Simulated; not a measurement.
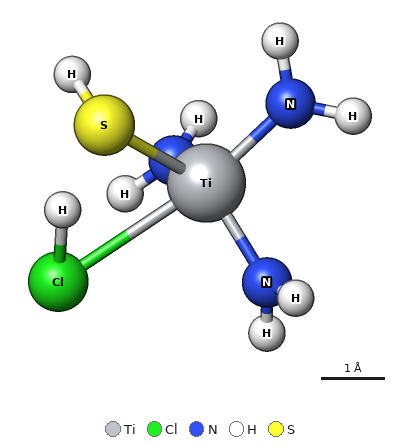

Fig. 1: The starting structure (ball-and-stick view, seen at a tilt). Sticks mark near contacts.

Molecular dynamics of TiN$_{3}$H$_{8}$SCl (part 1 of 3)

TiN$_{3}$H$_{8}$SCl, computed with RKS PBE/def2-SVP.

It belongs to a series of runs on one base structure; here: dynamics from the highest image of the converged band.

**Output**
```
Engine: dft, x86_64-unknown-linux-gnu
Functional definition: PBE
  parameter kappa = 0.804
  parameter beta = 0.06672455060314922
  exchange = pbe_x(kappa = kappa, mu = beta*pi^2/3)
  correlation = pbe_c(beta = beta)
1760 factors; their error is unknown
mean field evaluation 1: about -51017.4418 eV, gradient 1.1e2 eV
mean field evaluation 2: about -50600.5304 eV, gradient 4.2e2 eV
mean field evaluation 4: about -50989.7949 eV, gradient 1.8e2 eV
mean field evaluation 8: about -51042.9715 eV, gradient 2.1e-1 eV
mean field -51042.97159455 eV, -1875.7946079310 hartree, gradient 2.5e-5 eV, S^2 0.000000; 0 other end points of the search recorded, 0 dependent functions left out
the calculation of the forces begins
reference -51042.97166554 eV, -1875.7946105399 hartree; 42, 42 occupied and 107, 107 virtual orbitals, 1760 factors
md step     0: t =     0.00 fs  T =   300.0 K  F+E_penalty+E_count = -51042.97159455 eV  E_kin = 0.465336 eV  conserved = -51042.50625856 eV  (49 SCF iters)
these checks for a lower state are left out or cut short: starts, cluster_reference, orbital_swaps, neighbouring_geometries, increment
1760 factors; their error is unknown
mean field evaluation 16: about -51042.9630 eV, gradient 7.1e-5 eV
mean field -51042.96303437 eV, -1875.7942933502 hartree, gradient 2.4e-5 eV, S^2 0.000000; 0 other end points of the search recorded, 0 dependent functions left out
the calculation of the forces begins
reference -51042.96310547 eV, -1875.7942959630 hartree; 42, 42 occupied and 107, 107 virtual orbitals, 1760 factors
md step     1: t =     0.50 fs  T =   294.6 K  F+E_penalty+E_count = -51042.96303437 eV  E_kin = 0.456954 eV  conserved = -51042.50608054 eV  (35 SCF iters)
[... from here on the SCF iterations and repeated set-up lines of each step are left out, up to the last step ...]
md step     2: t =     1.00 fs  T =   279.9 K  F+E_penalty+E_count = -51042.93980280 eV  E_kin = 0.434141 eV  conserved = -51042.50566193 eV  (35 SCF iters)
md step     3: t =     1.50 fs  T =   260.0 K  F+E_penalty+E_count = -51042.90840440 eV  E_kin = 0.403240 eV  conserved = -51042.50516452 eV  (34 SCF iters)
md step     4: t =     2.00 fs  T =   239.8 K  F+E_penalty+E_count = -51042.87666085 eV  E_kin = 0.371920 eV  conserved = -51042.50474068 eV  (35 SCF iters)
md step     5: t =     2.50 fs  T =   223.6 K  F+E_penalty+E_count = -51042.85127858 eV  E_kin = 0.346778 eV  conserved = -51042.50450063 eV  (35 SCF iters)
md step     6: t =     3.00 fs  T =   213.8 K  F+E_penalty+E_count = -51042.83606839 eV  E_kin = 0.331570 eV  conserved = -51042.50449800 eV  (35 SCF iters)
md step     7: t =     3.50 fs  T =   210.4 K  F+E_penalty+E_count = -51042.83108410 eV  E_kin = 0.326361 eV  conserved = -51042.50472343 eV  (35 SCF iters)
md step     8: t =     4.00 fs  T =   211.3 K  F+E_penalty+E_count = -51042.83278804 eV  E_kin = 0.327685 eV  conserved = -51042.50510291 eV  (35 SCF iters)
md step     9: t =     4.50 fs  T =   212.6 K  F+E_penalty+E_count = -51042.83525365 eV  E_kin = 0.329746 eV  conserved = -51042.50550736 eV  (34 SCF iters)
md step    10: t =     5.00 fs  T =   210.5 K  F+E_penalty+E_count = -51042.83224956 eV  E_kin = 0.326475 eV  conserved = -51042.50577480 eV  (36 SCF iters)
md step    11: t =     5.50 fs  T =   202.4 K  F+E_penalty+E_count = -51042.81977843 eV  E_kin = 0.314014 eV  conserved = -51042.50576427 eV  (35 SCF iters)
md step    12: t =     6.00 fs  T =   188.8 K  F+E_penalty+E_count = -51042.79821429 eV  E_kin = 0.292783 eV  conserved = -51042.50543084 eV  (36 SCF iters)
md step    13: t =     6.50 fs  T =   172.8 K  F+E_penalty+E_count = -51042.77288064 eV  E_kin = 0.267991 eV  conserved = -51042.50488962 eV  (36 SCF iters)
md step    14: t =     7.00 fs  T =   159.7 K  F+E_penalty+E_count = -51042.75217631 eV  E_kin = 0.247776 eV  conserved = -51042.50440037 eV  (35 SCF iters)
md step    15: t =     7.50 fs  T =   154.3 K  F+E_penalty+E_count = -51042.74359754 eV  E_kin = 0.239366 eV  conserved = -51042.50423111 eV  (35 SCF iters)
md step    16: t =     8.00 fs  T =   158.1 K  F+E_penalty+E_count = -51042.74971847 eV  E_kin = 0.245241 eV  conserved = -51042.50447794 eV  (35 SCF iters)
md step    17: t =     8.50 fs  T =   168.8 K  F+E_penalty+E_count = -51042.76676669 eV  E_kin = 0.261772 eV  conserved = -51042.50499420 eV  (34 SCF iters)
md step    18: t =     9.00 fs  T =   181.4 K  F+E_penalty+E_count = -51042.78680750 eV  E_kin = 0.281307 eV  conserved = -51042.50550046 eV  (35 SCF iters)
md step    19: t =     9.50 fs  T =   190.9 K  F+E_penalty+E_count = -51042.80193939 eV  E_kin = 0.296167 eV  conserved = -51042.50577240 eV  (34 SCF iters)
md step    20: t =    10.00 fs  T =   194.7 K  F+E_penalty+E_count = -51042.80775516 eV  E_kin = 0.302007 eV  conserved = -51042.50574774 eV  (34 SCF iters)
md step    21: t =    10.50 fs  T =   192.7 K  F+E_penalty+E_count = -51042.80441537 eV  E_kin = 0.298908 eV  conserved = -51042.50550721 eV  (34 SCF iters)
md step    22: t =    11.00 fs  T =   187.2 K  F+E_penalty+E_count = -51042.79551662 eV  E_kin = 0.290325 eV  conserved = -51042.50519147 eV  (35 SCF iters)
md step    23: t =    11.50 fs  T =   181.2 K  F+E_penalty+E_count = -51042.78594517 eV  E_kin = 0.281015 eV  conserved = -51042.50492967 eV  (35 SCF iters)
md step    24: t =    12.00 fs  T =   177.3 K  F+E_penalty+E_count = -51042.77982936 eV  E_kin = 0.275025 eV  conserved = -51042.50480396 eV  (35 SCF iters)
md step    25: t =    12.50 fs  T =   176.9 K  F+E_penalty+E_count = -51042.77918113 eV  E_kin = 0.274335 eV  conserved = -51042.50484606 eV  (35 SCF iters)
md step    26: t =    13.00 fs  T =   179.4 K  F+E_penalty+E_count = -51042.78335637 eV  E_kin = 0.278315 eV  conserved = -51042.50504129 eV  (34 SCF iters)
md step    27: t =    13.50 fs  T =   183.1 K  F+E_penalty+E_count = -51042.78928004 eV  E_kin = 0.283945 eV  conserved = -51042.50533488 eV  (24 SCF iters)
md step    28: t =    14.00 fs  T =   184.8 K  F+E_penalty+E_count = -51042.79234749 eV  E_kin = 0.286712 eV  conserved = -51042.50563594 eV  (36 SCF iters)
md step    29: t =    14.50 fs  T =   181.9 K  F+E_penalty+E_count = -51042.78791539 eV  E_kin = 0.282089 eV  conserved = -51042.50582644 eV  (34 SCF iters)
md step    30: t =    15.00 fs  T =   172.4 K  F+E_penalty+E_count = -51042.77318052 eV  E_kin = 0.267388 eV  conserved = -51042.50579237 eV  (35 SCF iters)
md step    31: t =    15.50 fs  T =   156.9 K  F+E_penalty+E_count = -51042.74892635 eV  E_kin = 0.243445 eV  conserved = -51042.50548095 eV  (35 SCF iters)
md step    32: t =    16.00 fs  T =   138.8 K  F+E_penalty+E_count = -51042.72023156 eV  E_kin = 0.215264 eV  conserved = -51042.50496773 eV  (35 SCF iters)
md step    33: t =    16.50 fs  T =   122.9 K  F+E_penalty+E_count = -51042.69517831 eV  E_kin = 0.190707 eV  conserved = -51042.50447164 eV  (35 SCF iters)
md step    34: t =    17.00 fs  T =   114.2 K  F+E_penalty+E_count = -51042.68144457 eV  E_kin = 0.177188 eV  conserved = -51042.50425691 eV  (36 SCF iters)
md step    35: t =    17.50 fs  T =   114.7 K  F+E_penalty+E_count = -51042.68231851 eV  E_kin = 0.177863 eV  conserved = -51042.50445505 eV  (35 SCF iters)
md step    36: t =    18.00 fs  T =   122.4 K  F+E_penalty+E_count = -51042.69475126 eV  E_kin = 0.189795 eV  conserved = -51042.50495621 eV  (35 SCF iters)
md step    37: t =    18.50 fs  T =   132.5 K  F+E_penalty+E_count = -51042.71100168 eV  E_kin = 0.205517 eV  conserved = -51042.50548418 eV  (36 SCF iters)
md step    38: t =    19.00 fs  T =   139.9 K  F+E_penalty+E_count = -51042.72277964 eV  E_kin = 0.216992 eV  conserved = -51042.50578739 eV  (34 SCF iters)
md step    39: t =    19.50 fs  T =   141.4 K  F+E_penalty+E_count = -51042.72511581 eV  E_kin = 0.219343 eV  conserved = -51042.50577241 eV  (36 SCF iters)
md step    40: t =    20.00 fs  T =   136.9 K  F+E_penalty+E_count = -51042.71792361 eV  E_kin = 0.212419 eV  conserved = -51042.50550452 eV  (35 SCF iters)
md step    41: t =    20.50 fs  T =   128.9 K  F+E_penalty+E_count = -51042.70513331 eV  E_kin = 0.200006 eV  conserved = -51042.50512699 eV  (24 SCF iters)
md step    42: t =    21.00 fs  T =   121.0 K  F+E_penalty+E_count = -51042.69252818 eV  E_kin = 0.187745 eV  conserved = -51042.50478291 eV  (35 SCF iters)
md step    43: t =    21.50 fs  T =   116.6 K  F+E_penalty+E_count = -51042.68547991 eV  E_kin = 0.180904 eV  conserved = -51042.50457563 eV  (35 SCF iters)
md step    44: t =    22.00 fs  T =   117.8 K  F+E_penalty+E_count = -51042.68726113 eV  E_kin = 0.182702 eV  conserved = -51042.50455865 eV  (35 SCF iters)
md step    45: t =    22.50 fs  T =   124.7 K  F+E_penalty+E_count = -51042.69814735 eV  E_kin = 0.193409 eV  conserved = -51042.50473798 eV  (34 SCF iters)
md step    46: t =    23.00 fs  T =   135.5 K  F+E_penalty+E_count = -51042.71531038 eV  E_kin = 0.210237 eV  conserved = -51042.50507329 eV  (35 SCF iters)
md step    47: t =    23.50 fs  T =   147.0 K  F+E_penalty+E_count = -51042.73348733 eV  E_kin = 0.228010 eV  conserved = -51042.50547743 eV  (35 SCF iters)
md step    48: t =    24.00 fs  T =   155.1 K  F+E_penalty+E_count = -51042.74640802 eV  E_kin = 0.240585 eV  conserved = -51042.50582260 eV  (35 SCF iters)
md step    49: t =    24.50 fs  T =   156.6 K  F+E_penalty+E_count = -51042.74883146 eV  E_kin = 0.242862 eV  conserved = -51042.50596975 eV  (36 SCF iters)
md step    50: t =    25.00 fs  T =   150.1 K  F+E_penalty+E_count = -51042.73869496 eV  E_kin = 0.232869 eV  conserved = -51042.50582633 eV  (35 SCF iters)
md step    51: t =    25.50 fs  T =   137.3 K  F+E_penalty+E_count = -51042.71845216 eV  E_kin = 0.213033 eV  conserved = -51042.50541937 eV  (35 SCF iters)
md step    52: t =    26.00 fs  T =   122.3 K  F+E_penalty+E_count = -51042.69454847 eV  E_kin = 0.189626 eV  conserved = -51042.50492228 eV  (36 SCF iters)
md step    53: t =    26.50 fs  T =   109.7 K  F+E_penalty+E_count = -51042.67471439 eV  E_kin = 0.170135 eV  conserved = -51042.50457938 eV  (35 SCF iters)
md step    54: t =    27.00 fs  T =   103.0 K  F+E_penalty+E_count = -51042.66426957 eV  E_kin = 0.159720 eV  conserved = -51042.50454958 eV  (35 SCF iters)
md step    55: t =    27.50 fs  T =   102.5 K  F+E_penalty+E_count = -51042.66374215 eV  E_kin = 0.158947 eV  conserved = -51042.50479495 eV  (26 SCF iters)
md step    56: t =    28.00 fs  T =   105.9 K  F+E_penalty+E_count = -51042.66940226 eV  E_kin = 0.164278 eV  conserved = -51042.50512432 eV  (34 SCF iters)
md step    57: t =    28.50 fs  T =   110.1 K  F+E_penalty+E_count = -51042.67610243 eV  E_kin = 0.170760 eV  conserved = -51042.50534254 eV  (35 SCF iters)
md step    58: t =    29.00 fs  T =   112.8 K  F+E_penalty+E_count = -51042.68026177 eV  E_kin = 0.174896 eV  conserved = -51042.50536543 eV  (35 SCF iters)
md step    59: t =    29.50 fs  T =   113.5 K  F+E_penalty+E_count = -51042.68125815 eV  E_kin = 0.176031 eV  conserved = -51042.50522689 eV  (35 SCF iters)
md step    60: t =    30.00 fs  T =   113.5 K  F+E_penalty+E_count = -51042.68102648 eV  E_kin = 0.176009 eV  conserved = -51042.50501798 eV  (34 SCF iters)
md step    61: t =    30.50 fs  T =   114.7 K  F+E_penalty+E_count = -51042.68270777 eV  E_kin = 0.177881 eV  conserved = -51042.50482711 eV  (33 SCF iters)
md step    62: t =    31.00 fs  T =   119.0 K  F+E_penalty+E_count = -51042.68924590 eV  E_kin = 0.184530 eV  conserved = -51042.50471625 eV  (33 SCF iters)
md step    63: t =    31.50 fs  T =   127.4 K  F+E_penalty+E_count = -51042.70236830 eV  E_kin = 0.197650 eV  conserved = -51042.50471808 eV  (34 SCF iters)
md step    64: t =    32.00 fs  T =   140.0 K  F+E_penalty+E_count = -51042.72202758 eV  E_kin = 0.217187 eV  conserved = -51042.50484065 eV  (34 SCF iters)
md step    65: t =    32.50 fs  T =   155.5 K  F+E_penalty+E_count = -51042.74626954 eV  E_kin = 0.241204 eV  conserved = -51042.50506531 eV  (34 SCF iters)
md step    66: t =    33.00 fs  T =   171.6 K  F+E_penalty+E_count = -51042.77155572 eV  E_kin = 0.266215 eV  conserved = -51042.50534068 eV  (35 SCF iters)
md step    67: t =    33.50 fs  T =   185.7 K  F+E_penalty+E_count = -51042.79360965 eV  E_kin = 0.288026 eV  conserved = -51042.50558367 eV  (35 SCF iters)
md step    68: t =    34.00 fs  T =   195.4 K  F+E_penalty+E_count = -51042.80874661 eV  E_kin = 0.303051 eV  conserved = -51042.50569601 eV  (34 SCF iters)
md step    69: t =    34.50 fs  T =   199.7 K  F+E_penalty+E_count = -51042.81537271 eV  E_kin = 0.309763 eV  conserved = -51042.50560962 eV  (35 SCF iters)
md step    70: t =    35.00 fs  T =   199.6 K  F+E_penalty+E_count = -51042.81496219 eV  E_kin = 0.309620 eV  conserved = -51042.50534189 eV  (34 SCF iters)
md step    71: t =    35.50 fs  T =   197.7 K  F+E_penalty+E_count = -51042.81169653 eV  E_kin = 0.306674 eV  conserved = -51042.50502238 eV  (28 SCF iters)
md step    72: t =    36.00 fs  T =   197.0 K  F+E_penalty+E_count = -51042.81044304 eV  E_kin = 0.305603 eV  conserved = -51042.50484000 eV  (35 SCF iters)
md step    73: t =    36.50 fs  T =   199.2 K  F+E_penalty+E_count = -51042.81391870 eV  E_kin = 0.308999 eV  conserved = -51042.50491932 eV  (34 SCF iters)
md step    74: t =    37.00 fs  T =   203.5 K  F+E_penalty+E_count = -51042.82086379 eV  E_kin = 0.315642 eV  conserved = -51042.50522140 eV  (34 SCF iters)
md step    75: t =    37.50 fs  T =   207.0 K  F+E_penalty+E_count = -51042.82663993 eV  E_kin = 0.321072 eV  conserved = -51042.50556780 eV  (34 SCF iters)
md step    76: t =    38.00 fs  T =   206.4 K  F+E_penalty+E_count = -51042.82589099 eV  E_kin = 0.320122 eV  conserved = -51042.50576927 eV  (35 SCF iters)
md step    77: t =    38.50 fs  T =   199.7 K  F+E_penalty+E_count = -51042.81541935 eV  E_kin = 0.309683 eV  conserved = -51042.50573638 eV  (34 SCF iters)
md step    78: t =    39.00 fs  T =   187.0 K  F+E_penalty+E_count = -51042.79562160 eV  E_kin = 0.290124 eV  conserved = -51042.50549727 eV  (33 SCF iters)
md step    79: t =    39.50 fs  T =   170.8 K  F+E_penalty+E_count = -51042.77014112 eV  E_kin = 0.264993 eV  conserved = -51042.50514783 eV  (34 SCF iters)
md step    80: t =    40.00 fs  T =   154.5 K  F+E_penalty+E_count = -51042.74442282 eV  E_kin = 0.239627 eV  conserved = -51042.50479579 eV  (35 SCF iters)
md step    81: t =    40.50 fs  T =   141.5 K  F+E_penalty+E_count = -51042.72401014 eV  E_kin = 0.219479 eV  conserved = -51042.50453157 eV  (34 SCF iters)
md step    82: t =    41.00 fs  T =   134.5 K  F+E_penalty+E_count = -51042.71308590 eV  E_kin = 0.208669 eV  conserved = -51042.50441701 eV  (35 SCF iters)
md step    83: t =    41.50 fs  T =   134.7 K  F+E_penalty+E_count = -51042.71346948 eV  E_kin = 0.208991 eV  conserved = -51042.50447856 eV  (34 SCF iters)
md step    84: t =    42.00 fs  T =   141.5 K  F+E_penalty+E_count = -51042.72419041 eV  E_kin = 0.219488 eV  conserved = -51042.50470199 eV  (35 SCF iters)
md step    85: t =    42.50 fs  T =   152.6 K  F+E_penalty+E_count = -51042.74174391 eV  E_kin = 0.236718 eV  conserved = -51042.50502588 eV  (34 SCF iters)
md step    86: t =    43.00 fs  T =   164.9 K  F+E_penalty+E_count = -51042.76108618 eV  E_kin = 0.255738 eV  conserved = -51042.50534856 eV  (34 SCF iters)
md step    87: t =    43.50 fs  T =   175.2 K  F+E_penalty+E_count = -51042.77723683 eV  E_kin = 0.271682 eV  conserved = -51042.50555475 eV  (35 SCF iters)
md step    88: t =    44.00 fs  T =   181.5 K  F+E_penalty+E_count = -51042.78706062 eV  E_kin = 0.281499 eV  conserved = -51042.50556129 eV  (28 SCF iters)
md step    89: t =    44.50 fs  T =   183.8 K  F+E_penalty+E_count = -51042.79050284 eV  E_kin = 0.285132 eV  conserved = -51042.50537115 eV  (35 SCF iters)
md step    90: t =    45.00 fs  T =   184.0 K  F+E_penalty+E_count = -51042.79048503 eV  E_kin = 0.285390 eV  conserved = -51042.50509536 eV  (35 SCF iters)
md step    91: t =    45.50 fs  T =   184.6 K  F+E_penalty+E_count = -51042.79118039 eV  E_kin = 0.286275 eV  conserved = -51042.50490554 eV  (33 SCF iters)
md step    92: t =    46.00 fs  T =   187.3 K  F+E_penalty+E_count = -51042.79544102 eV  E_kin = 0.290518 eV  conserved = -51042.50492264 eV  (35 SCF iters)
md step    93: t =    46.50 fs  T =   192.0 K  F+E_penalty+E_count = -51042.80300404 eV  E_kin = 0.297873 eV  conserved = -51042.50513102 eV  (35 SCF iters)
md step    94: t =    47.00 fs  T =   196.8 K  F+E_penalty+E_count = -51042.81071440 eV  E_kin = 0.305316 eV  conserved = -51042.50539841 eV  (34 SCF iters)
md step    95: t =    47.50 fs  T =   199.1 K  F+E_penalty+E_count = -51042.81447856 eV  E_kin = 0.308899 eV  conserved = -51042.50557969 eV  (34 SCF iters)
md step    96: t =    48.00 fs  T =   197.2 K  F+E_penalty+E_count = -51042.81144977 eV  E_kin = 0.305843 eV  conserved = -51042.50560665 eV  (34 SCF iters)
md step    97: t =    48.50 fs  T =   190.6 K  F+E_penalty+E_count = -51042.80112885 eV  E_kin = 0.295632 eV  conserved = -51042.50549689 eV  (34 SCF iters)
md step    98: t =    49.00 fs  T =   180.4 K  F+E_penalty+E_count = -51042.78516819 eV  E_kin = 0.279856 eV  conserved = -51042.50531263 eV  (35 SCF iters)
md step    99: t =    49.50 fs  T =   168.5 K  F+E_penalty+E_count = -51042.76645507 eV  E_kin = 0.261339 eV  conserved = -51042.50511651 eV  (34 SCF iters)
md step   100: t =    50.00 fs  T =   156.8 K  F+E_penalty+E_count = -51042.74811684 eV  E_kin = 0.243161 eV  conserved = -51042.50495590 eV  (34 SCF iters)
md step   101: t =    50.50 fs  T =   146.9 K  F+E_penalty+E_count = -51042.73274558 eV  E_kin = 0.227885 eV  conserved = -51042.50486027 eV  (34 SCF iters)
md step   102: t =    51.00 fs  T =   139.9 K  F+E_penalty+E_count = -51042.72189803 eV  E_kin = 0.217053 eV  conserved = -51042.50484475 eV  (36 SCF iters)
md step   103: t =    51.50 fs  T =   136.0 K  F+E_penalty+E_count = -51042.71585634 eV  E_kin = 0.210950 eV  conserved = -51042.50490623 eV  (35 SCF iters)
md step   104: t =    52.00 fs  T =   134.5 K  F+E_penalty+E_count = -51042.71369337 eV  E_kin = 0.208674 eV  conserved = -51042.50501939 eV  (36 SCF iters)
md step   105: t =    52.50 fs  T =   134.5 K  F+E_penalty+E_count = -51042.71369642 eV  E_kin = 0.208560 eV  conserved = -51042.50513672 eV  (25 SCF iters)
md step   106: t =    53.00 fs  T =   134.7 K  F+E_penalty+E_count = -51042.71413162 eV  E_kin = 0.208933 eV  conserved = -51042.50519840 eV  (34 SCF iters)
md step   107: t =    53.50 fs  T =   134.7 K  F+E_penalty+E_count = -51042.71416492 eV  E_kin = 0.209006 eV  conserved = -51042.50515854 eV  (36 SCF iters)
md step   108: t =    54.00 fs  T =   135.1 K  F+E_penalty+E_count = -51042.71453823 eV  E_kin = 0.209521 eV  conserved = -51042.50501745 eV  (35 SCF iters)
md step   109: t =    54.50 fs  T =   137.1 K  F+E_penalty+E_count = -51042.71750824 eV  E_kin = 0.212666 eV  conserved = -51042.50484220 eV  (35 SCF iters)
md step   110: t =    55.00 fs  T =   142.5 K  F+E_penalty+E_count = -51042.72578124 eV  E_kin = 0.221036 eV  conserved = -51042.50474499 eV  (35 SCF iters)
md step   111: t =    55.50 fs  T =   152.1 K  F+E_penalty+E_count = -51042.74081018 eV  E_kin = 0.235995 eV  conserved = -51042.50481555 eV  (34 SCF iters)
md step   112: t =    56.00 fs  T =   165.3 K  F+E_penalty+E_count = -51042.76146358 eV  E_kin = 0.256411 eV  conserved = -51042.50505273 eV  (35 SCF iters)
md step   113: t =    56.50 fs  T =   179.7 K  F+E_penalty+E_count = -51042.78404475 eV  E_kin = 0.278682 eV  conserved = -51042.50536271 eV  (35 SCF iters)
md step   114: t =    57.00 fs  T =   192.2 K  F+E_penalty+E_count = -51042.80370959 eV  E_kin = 0.298089 eV  conserved = -51042.50562025 eV  (35 SCF iters)
md step   115: t =    57.50 fs  T =   200.3 K  F+E_penalty+E_count = -51042.81635899 eV  E_kin = 0.310615 eV  conserved = -51042.50574363 eV  (35 SCF iters)
md step   116: t =    58.00 fs  T =   202.6 K  F+E_penalty+E_count = -51042.81993307 eV  E_kin = 0.314215 eV  conserved = -51042.50571761 eV  (36 SCF iters)
```

Cost: the PBE/def2-SVP dynamics run behind this (14 atoms in its input) took 15 min of wall time on 4 threads of Intel Xeon at 2.5 GHz (Skylake/Cascade Lake), with a peak memory of 0.27 GiB. Launch command: `dft run input.yaml --threads 4 --pin off --max-ram 5120MiB --backend cpu --events-out ev --progress --plain --runs-dir out`. The host was shared with other jobs. The program was a development build.
